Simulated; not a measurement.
# 1 ML Co on Pd(001), 1 substrate layers: which magnetic order is lowest

Aim: find out whether 1 ML Co on Pd(001), 1 substrate layers carries moments, and which collinear order costs least.

Main program and level: unnamed code; PBE; plane-wave spin-polarised DFT, collinear, PAW, self-consistent single point; PAW set soft_1.

### 1. The starting structure

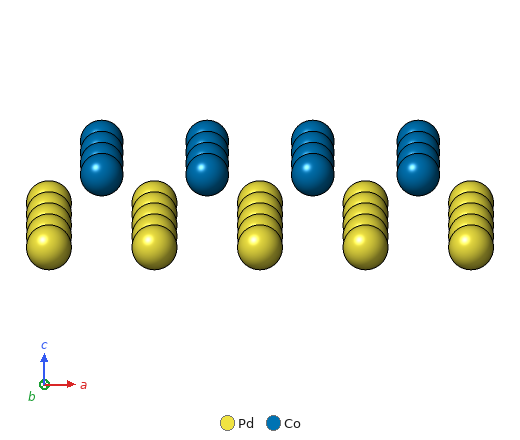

Start, viewed nearly edge on; palladium yellow, cobalt blue. 4×4×1 cells are drawn. Some periodic images of atoms are drawn too.

The cell holds 2 atoms: 1 Pd and 1 Co. Cell: a = 2.753 Å, b = 2.753 Å, c = 15.763 Å, α = 90.0°, β = 90.0°, γ = 90.0°. pseudomorphic film on the measured substrate lattice, hard-sphere layer spacings, unrelaxed, 14 A of vacuum. Vacuum lies along c.

### 2. Run 1 (ferro +)

The first start has every moment pointing the same way.

The input, input.yaml:

```yaml
crystal:
  lattice:
    - [2.752767, 0.0, 0.0]
    - [0.0, 2.752767, 0.0]
    - [0.0, 0.0, 15.763243]
  atoms:
    - { symbol: Pd, position: [0.0, 0.0, 0.444071] }
    - { symbol: Co, position: [0.5, 0.5, 0.555929], spin: 2.0 }
magnetization:
  spin_polarized: true
kpoints:
  mp_grid: { grid: [12, 12, 1] }
hamiltonian:
  xc: pbe
  pseudopotentials: { kind: paw, paw: { folder: soft_1 } }
scf:
  occupations: { method: fermi_dirac, width: 0.1 }
  lower_state_search: "off"
checkpoint:
  write: ground.run
  compress: false
  write_wavefunctions: false
  write_every: 100000
```

The run is started by

```console
> dft run input.yaml --threads 4 --pin off --max-ram 8192MiB --backend cpu --events-out ev --progress --plain --runs-dir out
```

Numbers of over 12 decimals in the logs are rounded to 6 here.

What it wrote:

```text
Engine: dft, aarch64-unknown-linux-gnu
Pseudopotentials: kind: paw
Pseudopotential: Pd, paw, valence charge 18, recommended cutoff 420 eV (normal), soft_1/Pd.paw
Pseudopotential: Co, paw, valence charge 17, recommended cutoff 420 eV (normal), soft_1/Co.paw
Functional definition: PBE
  parameter kappa = 0.804
  parameter beta = 0.066725
  exchange = pbe_x(kappa = kappa, mu = beta*pi^2/3)
  correlation = pbe_c(beta = beta)
Crystal: 2 atoms, lattice volume = 119.450 Å³
Basis set: ecut = 420 eV, 2401 PW (Γ)
Bands: 23, of which v1, the nominal top of the filled ones, is band 18 counted from 1 (17 counted from 0)
Symmetry: 8 space group operations
Space group: P4mm (ITA 99), of the structure as read, at distance tolerance 4.9e-5 Å
Magnetic group: BNS 99.163 (UNI 823), of the structure as read, at distance tolerance 4.9e-5 Å
k-points: 28 of 144
Non-local potential: Pd, projectors of the file, l = 0: 2, l = 1: 2, l = 2: 2, l = 3: 1
Non-local potential: Co, projectors of the file, l = 0: 3, l = 1: 2, l = 2: 3, l = 3: 1
PAW form: soft (Blöchl's): semilocal exchange-correlation on the pseudo side does not see the compensation charge
PAW one-centre angular grid: Pd, 590 points (default); XC on 64 Gauss nodes
PAW one-centre angular grid: Co, 590 points (default); XC on 64 Gauss nodes
Initial density: superposition of atomic densities (neutral atoms: chi_scale 0, normalization atom)
Starting moments: Σ|m| = 2 μB on 1 of 2 sites
Initial wavefunctions: pseudopotential atomic-orbital guess
Functional: x = pbe(κ = 0.804, μ = 0.219515), c = pbe(β = 0.066725)
SCF iter   1: F=—  HF=-12106.423763 eV  |F-HF|=—  |Δ(HF+E_count)|=         —  Δρ=2.01e-1 (↑8.85e-2 ↓2.01e-1)  dr2=1.73e2  dr2_m=5.61e0  M=0.270 μB ∫|m|=0.308 μB  β_m=0.30  ethr=3.10e-3  ⟨swp⟩=6.8  Hψ=6270  notcnv=0
preconditioner: auto → LDOS  [metal: Δε(μ)=0.015 eV  Ē_g=7.011 eV  σ=0.100 eV  W_gap=0.04  n_scr=10 (ndim 8)  ℏωp=14.8 eV  f_vac=0.662  D(μ)=4.26/eV (n_scr^D=32)]
spin=Collinear: LDOS preconditioning applied to the charge; magnetization (m = ρ↑ − ρ↓) channel mixes plain (no charge-response kernel on spin).
SCF iter   2: F=—  HF=-12098.861638 eV  |F-HF|=—  |Δ(HF+E_count)|=    7.56e0  Δρ=8.21e-2 (↑4.73e-2 ↓8.21e-2)  dr2=5.67e1  dr2_m=7.11e-1  M=0.856 μB ∫|m|=0.959 μB  β_m=0.30  ethr=3.10e-3  ⟨swp⟩=3.1  Hψ=3208  notcnv=0  defer=3
SCF iter   3: F=—  HF=-12097.173648 eV  |F-HF|=—  |Δ(HF+E_count)|=    1.69e0  Δρ=8.41e-2 (↑1.97e-2 ↓8.41e-2)  dr2=8.24e0  dr2_m=2.42e0  M=2.377 μB ∫|m|=2.419 μB  β_m=1.00  ethr=3.10e-3  ⟨swp⟩=2.7  Hψ=2646  notcnv=0  defer=5
SCF iter   4: F=—  HF=-12096.573165 eV  |F-HF|=—  |Δ(HF+E_count)|=   6.00e-1  Δρ=3.17e-2 (↑7.56e-3 ↓3.17e-2)  dr2=1.81e0  dr2_m=3.00e-1  M=2.113 μB ∫|m|=2.202 μB  β_m=0.30  ethr=3.10e-3  ⟨swp⟩=2.2  Hψ=3022  notcnv=0  defer=6
SCF iter   5: F=—  HF=-12096.841746 eV  |F-HF|=—  |Δ(HF+E_count)|=   2.69e-1  Δρ=1.78e-2 (↑7.37e-3 ↓1.78e-2)  dr2=9.71e-1  dr2_m=5.29e-2  M=2.421 μB ∫|m|=2.523 μB  β_m=1.00  ethr=3.10e-3  ⟨swp⟩=2.0  Hψ=1671  notcnv=0  defer=7
SCF iter   6: F=—  HF=-12096.919454 eV  |F-HF|=—  |Δ(HF+E_count)|=   7.77e-2  Δρ=1.14e-2 (↑3.31e-3 ↓1.14e-2)  dr2=8.57e-2  dr2_m=5.40e-2  M=2.280 μB ∫|m|=2.411 μB  β_m=0.30  ethr=2.78e-3  ⟨swp⟩=2.3  Hψ=1770  notcnv=0  defer=9
SCF iter   7: F=—  HF=-12097.029731 eV  |F-HF|=—  |Δ(HF+E_count)|=   1.10e-1  Δρ=2.60e-3 (↑2.60e-3 ↓1.79e-3)  dr2=2.56e-2  dr2_m=1.59e-3  M=2.365 μB ∫|m|=2.506 μB  β_m=1.00  ethr=2.45e-4  ⟨swp⟩=2.2  Hψ=1860  notcnv=0  defer=8
SCF iter   8: F=—  HF=-12097.088387 eV  |F-HF|=—  |Δ(HF+E_count)|=   5.87e-2  Δρ=9.38e-4 (↑5.19e-4 ↓9.38e-4)  dr2=7.75e-4  dr2_m=4.11e-4  M=2.361 μB ∫|m|=2.520 μB  β_m=0.30  ethr=7.32e-5  ⟨swp⟩=2.2  Hψ=2296  notcnv=0  defer=8
SCF iter   9: F=—  HF=-12097.116730 eV  |F-HF|=—  |Δ(HF+E_count)|=   2.83e-2  Δρ=1.83e-3 (↑8.10e-4 ↓1.83e-3)  dr2=4.60e-3  dr2_m=1.49e-3  M=2.381 μB ∫|m|=2.546 μB  β_m=1.00  ethr=2.21e-6  ⟨swp⟩=2.1  Hψ=2311  notcnv=0  defer=8
SCF iter  10: F=—  HF=-12097.128355 eV  |F-HF|=—  |Δ(HF+E_count)|=   1.16e-2  Δρ=4.77e-4 (↑2.84e-4 ↓4.77e-4)  dr2=1.26e-4  dr2_m=1.30e-4  M=2.382 μB ∫|m|=2.557 μB  β_m=1.00  ethr=2.21e-6  ⟨swp⟩=2.2  Hψ=2427  notcnv=0  defer=8
[...]
SCF iter  17: F=—  HF=-12097.148055 eV  |F-HF|=—  |Δ(HF+E_count)|=   5.07e-4  Δρ=1.07e-3 (↑6.73e-4 ↓1.07e-3)  dr2=5.51e-3  dr2_m=4.88e-5  M=2.416 μB ∫|m|=2.609 μB  β_m=0.30  ethr=3.61e-7  ⟨swp⟩=1.4  Hψ=1317  notcnv=0  defer=8
Mixer restart at iter 17: flushing history
spin-set hold released at iteration 17 (site moments' squared step at or under half its running peak, from the soft ceiling on): the magnetisation degrees of freedom join the quasi-Newton model from the next iteration; the mixer history was flushed
SCF iter  18: F=—  HF=-12097.148383 eV  |F-HF|=—  |Δ(HF+E_count)|=   3.28e-4  Δρ=8.81e-4 (↑5.80e-4 ↓8.81e-4)  dr2=4.27e-3  dr2_m=3.20e-5  M=2.416 μB ∫|m|=2.609 μB  β_m=0.65  ethr=3.61e-7  ⟨swp⟩=2.0  Hψ=2179  notcnv=0  defer=8
SCF iter  19: F=—  HF=-12097.148550 eV  |F-HF|=—  |Δ(HF+E_count)|=   1.67e-4  Δρ=4.31e-4 (↑4.31e-4 ↓2.63e-4)  dr2=5.02e-4  dr2_m=1.79e-5  M=2.416 μB ∫|m|=2.612 μB  β_m=0.72  ethr=3.61e-7  ⟨swp⟩=2.1  Hψ=2403  notcnv=0  defer=8
SCF iter  20: F=—  HF=-12097.148678 eV  |F-HF|=—  |Δ(HF+E_count)|=   1.28e-4  Δρ=5.88e-4 (↑1.34e-4 ↓5.88e-4)  dr2=2.29e-4  dr2_m=1.12e-4  M=2.411 μB ∫|m|=2.606 μB  β_m=0.73  ethr=3.61e-7  ⟨swp⟩=2.0  Hψ=2380  notcnv=0  defer=8
SCF iter  21: F=—  HF=-12097.148710 eV  |F-HF|=—  |Δ(HF+E_count)|=   3.26e-5  Δρ=1.32e-4 (↑6.53e-5 ↓1.32e-4)  dr2=8.19e-6  dr2_m=9.73e-6  M=2.412 μB ∫|m|=2.607 μB  β_m=0.85  ethr=3.61e-7  ⟨swp⟩=2.0  Hψ=1888  notcnv=0  defer=8
SCF iter  22: F=—  HF=-12097.148723 eV  |F-HF|=—  |Δ(HF+E_count)|=   1.25e-5  Δρ=5.04e-5 (↑3.57e-5 ↓5.04e-5)  dr2=9.74e-6  dr2_m=6.62e-7  M=2.412 μB ∫|m|=2.608 μB  β_m=0.71  ethr=2.34e-8  ⟨swp⟩=3.0  Hψ=2575  notcnv=0  defer=8
SCF iter  23: F=—  HF=-12097.148722 eV  |F-HF|=—  |Δ(HF+E_count)|=   1.12e-6  Δρ=2.90e-5 (↑1.33e-5 ↓2.90e-5)  dr2=6.04e-7  dr2_m=2.74e-7  M=2.412 μB ∫|m|=2.608 μB  β_m=0.85  ethr=2.34e-8  ⟨swp⟩=2.0  Hψ=1819  notcnv=0  defer=8
SCF iter  24: F=—  HF=-12097.148723 eV  |F-HF|=—  |Δ(HF+E_count)|=   1.47e-6  Δρ=1.77e-5 (↑4.99e-6 ↓1.77e-5)  dr2=5.13e-7  dr2_m=9.05e-8  M=2.413 μB ∫|m|=2.608 μB  β_m=0.93  ethr=1.73e-9  ⟨swp⟩=2.0  Hψ=2266  notcnv=0  defer=8
SCF iter  25: F=-12097.148724 eV  HF=-12097.148724 eV  |F-HF|=1.33e-10  |Δ(HF+E_count)|=   6.66e-7  Δρ=8.23e-6 (↑1.15e-6 ↓8.23e-6)  dr2=4.18e-8  dr2_m=1.84e-8  M=2.413 μB ∫|m|=2.608 μB  ethr=2.86e-10  ⟨swp⟩=2.0  Hψ=3877  notcnv=0
SCF 1 converged in 25 iterations: F = -12097.148724 eV  dr2 = 4.18e-8
  greatest PAW one-centre occupation: 1.002 electrons in one spin orbital (limit 2), on the Co atom at site 1 (counted from 0), in its partial waves of l = 1
SCF converged after 25 iterations
Magnetization: 2.4128 μB (18.7064 up, 16.2936 down)
Absolute magnetization: 2.6083 μB (∫|ρ↑−ρ↓|, with the PAW one-centre terms)
Spin contamination: 0.0846 ħ² per cell (⟨S²⟩ above its minimum at these occupations)
Per-site moments (μB) at R_I (Å): [(0.324946, 1.083384), (2.136987, 1.083384)]
Free energy (F): -12097.148724 eV
Harris-Foulkes:  -12097.148724 eV  (|F-HF|=1.33e-10)
Internal energy: -12097.045326 eV  (E = F + TS)
E sigma→0 (E₀):  -12097.097025 eV
Entropy (-TS):   -0.103398 eV (-51.699 meV/atom)
Fermi energy:    0.571971 eV
--- Per-component energies (eV) ---
  E_band       = -1029.669374
  E_kinetic    = 735.423311
  E_local      = -29037.859254  (includes V_loc(G=0)·N_el)
  E_nonlocal   = 809.115960
  E_hartree    = 13869.124441
  E_xc         = -226.067726
  E_vxc        = -287.388883  (∫ρ·V_xc dr)
  E_paw        = -5386.130923  (= ΣΔE_a)
  E_vpaw       = -987.194563  (= ΣTr[D̂ρ^β])
  E_aug_tail   = 0.000214  (compensation charges beyond the density's cutoff)
  E_ewald      = 7139.348651
  E_smearing   = -0.103398  (= −TS)
  E_closure    = 0.000000  (closes the sum)
  Σ components = -12097.148724   (vs F -12097.148724, Δ=0.00e0)
```

Run time: 7.8 s. Hardware: 4 threads of Arm Neoverse V2, shared host; peak memory 0.51 GiB.

In the SCF lines HF is the Harris–Foulkes energy and dr2 the Hartree energy of the density residual, in eV; the loop may stop once dr2 is under the threshold and the program's other checks hold. Hψ counts applications of the Hamiltonian.

Site moment by atom:

| atom | site moment (μB) |
| --- | --- |
| Pd1 | 0.32 |
| Co2 | 2.14 |

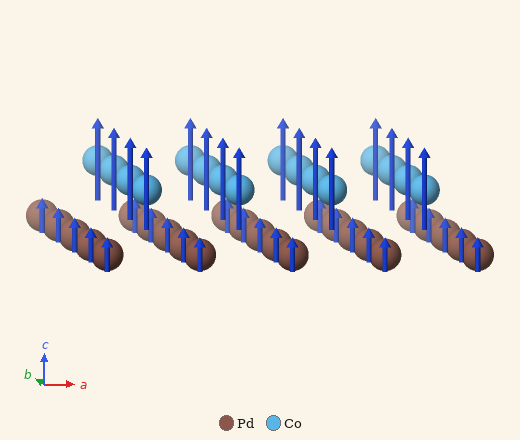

Site moment as arrows, the longest 2.14 μB. Up and down stand for the sign. Arrows give size and sign along the axis of quantisation, drawn up and down the page. Each arrow also spans its atom, so small moments look longer than they are. 4×4×1 cells are drawn. Some periodic images of atoms are drawn too.

The run ends ferromagnetic, with moments up to 2.14 μB.

### 3. Order 2, typed as antiferro q=(1/2,1/2,0) +−

Wavevectors q are in fractions of the reciprocal vectors of the first cell as typed.

Now an order with opposed moments, at the same cutoff and smearing.

This order needs a doubled cell of 4 atoms.

input.yaml, the sections that differ from step 2:

```yaml
crystal:
  lattice:
    - [5.505534, 0.0, 0.0]
    - [2.752767, 2.752767, 0.0]
    - [0.0, 0.0, 15.763243]
  atoms:
    - { symbol: Pd, position: [0.0, 0.0, 0.444071] }
    - { symbol: Pd, position: [0.5, 0.0, 0.444071] }
    - { symbol: Co, position: [0.0, 0.5, 0.555929], spin: 2.0 }
    - { symbol: Co, position: [0.5, 0.5, 0.555929], spin: -2.0 }
kpoints:
  mp_grid: { grid: [6, 12, 1] }
# magnetization, hamiltonian, scf, checkpoint: as in step 2
```

What it wrote:

```text
[...]
Crystal: 4 atoms, lattice volume = 238.899 Å³
Basis set: ecut = 420 eV, 4717 PW (Γ)
Bands: 45, of which v1, the nominal top of the filled ones, is band 35 counted from 1 (34 counted from 0)
[... 1 set-up line as in the run before ...]
[...]
k-points: 16 of 72
[...]
Starting moments: Σ|m| = 4 μB on 2 of 4 sites
Starting magnetic order: antiferromagnet; a translation exchanges its spin sublattices: spin-degenerate at every k-point
[...]
SCF iter   1: F=—  HF=-24212.891652 eV  |F-HF|=—  |Δ(HF+E_count)|=         —  Δρ=1.55e-1 (↑1.55e-1 ↓1.55e-1)  dr2=3.45e2  dr2_m=1.11e1  M=0.000 μB ∫|m|=0.452 μB  β_m=0.30  ethr=3.10e-3  ⟨swp⟩=10.2  Hψ=3298  notcnv=0
[...]
SCF iter  28: F=-24193.874524 eV  HF=-24193.874524 eV  |F-HF|=3.64e-12  |Δ(HF+E_count)|=  3.75e-10  Δρ=1.26e-7 (↑1.26e-7 ↓1.26e-7)  dr2=1.54e-10  dr2_m=7.20e-12  M=0.000 μB ∫|m|=4.500 μB  ethr=1.80e-11  ⟨swp⟩=1.0  Hψ=1770  notcnv=0
SCF 1 converged in 28 iterations: F = -24193.874524 eV  dr2 = 1.54e-10
[...]
SCF converged after 28 iterations
an eigenvalue changed by more than its tolerance at an iteration that met the thresholds in force, so the SCF went on 1 time: the last check found none over its tolerance
Magnetization: 0.0000 μB (35.0000 up, 35.0000 down)
Absolute magnetization: 4.5340 μB (∫|ρ↑−ρ↓|, with the PAW one-centre terms)
[...]
Per-site moments (μB) at R_I (Å): [(8.93342281616806e-17, 1.083384), (-6.397335861736617e-17, 1.083384), (2.031660, 1.083384), (-2.031660, 1.083384)]
Free energy (F): -24193.874524 eV
[...]
Internal energy: -24193.611832 eV  (E = F + TS)
E sigma→0 (E₀):  -24193.743178 eV
Entropy (-TS):   -0.262692 eV (-65.673 meV/atom)
Fermi energy:    0.541630 eV
[...]
```

Wall time 9.8 s (4 threads); peak memory 0.67 GiB.

Site moment by atom:

| atom | site moment (μB) |
| --- | --- |
| Pd1 | 0.00 |
| Pd2 | 0.00 |
| Co3 | 2.03 |
| Co4 | -2.03 |

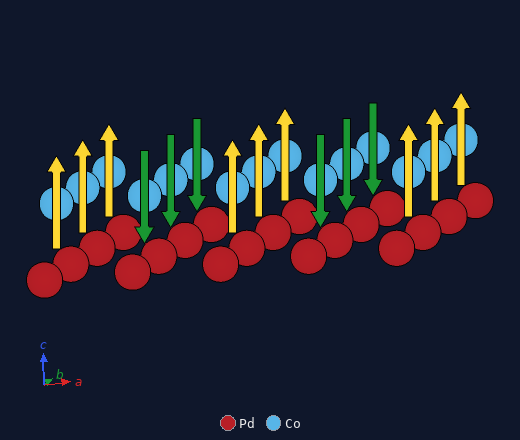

Site moment as arrows, the longest 2.03 μB. Up and down stand for the sign. Arrows give size and sign along the axis of quantisation, drawn up and down the page. The two directions have two colours. 2×3×1 cells are drawn. Some periodic images of atoms are drawn too.

The run ends antiferromagnetic, with moments up to 2.03 μB, 106 meV an atom above the first run in free energy.

### 4. Run 3 (antiferro q=(0,1/2,0) +−)

The density is converged from the given moments; the state reached depends on that start.

The cell is doubled to 4 atoms to hold this order.

This run holds the same structure in another cell (a 5.506 → 2.753 Å, b 3.893 → 5.506 Å, γ 45.0 → 90.0°).

input.yaml, the sections that differ from step 3:

```yaml
crystal:
  lattice:
    - [2.752767, 0.0, 0.0]
    - [0.0, 5.505534, 0.0]
    - [0.0, 0.0, 15.763243]
  atoms:
    - { symbol: Pd, position: [0.0, 0.0, 0.444071] }
    - { symbol: Pd, position: [0.0, 0.5, 0.444071] }
    - { symbol: Co, position: [0.5, 0.25, 0.555929], spin: 2.0 }
    - { symbol: Co, position: [0.5, 0.75, 0.555929], spin: -2.0 }
kpoints:
  mp_grid: { grid: [12, 6, 1] }
# magnetization, hamiltonian, scf, checkpoint: as in step 3
```

What it wrote:

```text
[...]
Crystal: 4 atoms, lattice volume = 238.899 Å³
Basis set: ecut = 420 eV, 4695 PW (Γ)
Bands: 45, of which v1, the nominal top of the filled ones, is band 35 counted from 1 (34 counted from 0)
Symmetry: 4 space group operations
[...]
k-points: 28 of 72
[...]
Starting moments: Σ|m| = 4 μB on 2 of 4 sites
[...]
Absolute magnetization: 4.6444 μB (∫|ρ↑−ρ↓|, with the PAW one-centre terms)
[...]
Per-site moments (μB) at R_I (Å): [(-1.1453611359226232e-17, 1.083384), (2.1426324990111536e-17, 1.083384), (2.058550, 1.083384), (-2.058550, 1.083384)]
Free energy (F): -24193.967261 eV
[...]
Internal energy: -24193.685568 eV  (E = F + TS)
E sigma→0 (E₀):  -24193.826414 eV
Entropy (-TS):   -0.281694 eV (-70.423 meV/atom)
Fermi energy:    0.585794 eV
[...]
[key lines of the parts left out:]
SCF converged after 28 iterations
Magnetization: 0.0000 μB (35.0000 up, 35.0000 down)
```

Wall time 15 s (4 threads); peak memory 0.75 GiB; 56 s of CPU time.

Site moment by atom:

| atom | site moment (μB) |
| --- | --- |
| Pd1 | 0.00 |
| Pd2 | 0.00 |
| Co3 | 2.06 |
| Co4 | -2.06 |

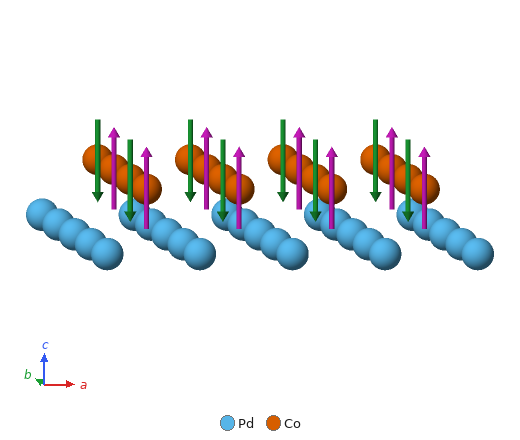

Site moment as arrows, the longest 2.06 μB. Up and down stand for the sign. Arrows give size and sign along the axis of quantisation, drawn up and down the page. The two directions have two colours. 4×2×1 cells are drawn. Some periodic images of atoms are drawn too.

The run ends antiferromagnetic, with moments up to 2.06 μB, 82.5 meV an atom above the first run in free energy.

### 5. Ranking

Lowest of the starts tried; no proof of the ground state. Ranking, by row:

| typed order | final state | order kept | energy over the lowest (meV an atom) | energy (meV a magnetic atom) | largest moment (μB) | net moment (μB a cell) | atoms |
| --- | --- | --- | --- | --- | --- | --- | --- |
| ferro + | ferromagnetic | yes | 0 | 0 | 2.137 | 2.413 | 2 |
| antiferro q=(0,1/2,0) +- | antiferromagnetic | yes | 82.55 | 165.1 | 2.059 | 0 | 4 |
| antiferro q=(1/2,1/2,0) +- | antiferromagnetic | yes | 105.7 | 211.5 | 2.032 | 0 | 4 |

### 6. Against a Heisenberg model

Couplings from a run on the lowest state (constrained moments), the nearest shells, then any above a tenth of the largest J:

| pair | distance (Å) | mean J (meV) | range within the shell (meV) |
| --- | --- | --- | --- |
| Co–Co | 2.75 | 24.7 | 0 |
| Co–Co | 3.89 | 4.37 | 0 |
| Co–Co | 5.51 | -1.19 | 0 |

With E = −Σ J e·e over ordered pairs, summed pair by pair out to 6.16 Å, the orders cost (meV a magnetic atom):

| typed order | self-consistent | from the couplings |
| --- | --- | --- |
| ferro + | 0.0 | 0.0 |
| antiferro q=(0,1/2,0) +- | 165.1 | 141.4 |
| antiferro q=(1/2,1/2,0) +- | 211.5 | 212.8 |

### 7. Outcome

| Property | Result |
| --- | --- |
| lowest state found | ferromagnetic (typed ferro +) |
| largest site moment in that state | 2.14 μB |
| net moment a cell in that state | 2.41 μB |
| next state | antiferromagnetic, 165 meV a magnetic atom higher |

In words: Of the runs that finished, the ferromagnetic state from the start «ferro +» lies lowest, with moments up to 2.14 μB, 165 meV a magnetic atom below the next, an antiferromagnetic state. The moments on Co change by no more than 5 % between the orders, so they keep their size. The couplings rank the orders as the self-consistent runs do; the largest miss is 23.7 meV, on an order at 165 meV.

**Limits.** Only free energies at a smearing of 0.1 eV are compared; with states at the Fermi level the differences shift at zero width. Only 3 distinct collinear end states were compared; further patterns, canted and longer-period orders are not in the ranking. The self-consistent state leaves out spin–orbit coupling, though moments sit on 4d or 5d atoms. The program's own search for lower states was off in the run that this rests on.

[Logs and program files are shortened in this print: banners, set-up blocks, solver, clock and traceback lines can be left out without a mark of their own.]

[Logs are printed without paths, hosts, clocks, repeated set-up lines and the standing remarks that a program may print on its own settings, such as how far it seeks lower states.]

[Hosts, paths, dates, database ids (printed as entryN), source tags and the programs' standing remarks are cut or masked in the printed files.]

[Where a cell is said to come from a database of computed structures, the database is the Materials Project.]
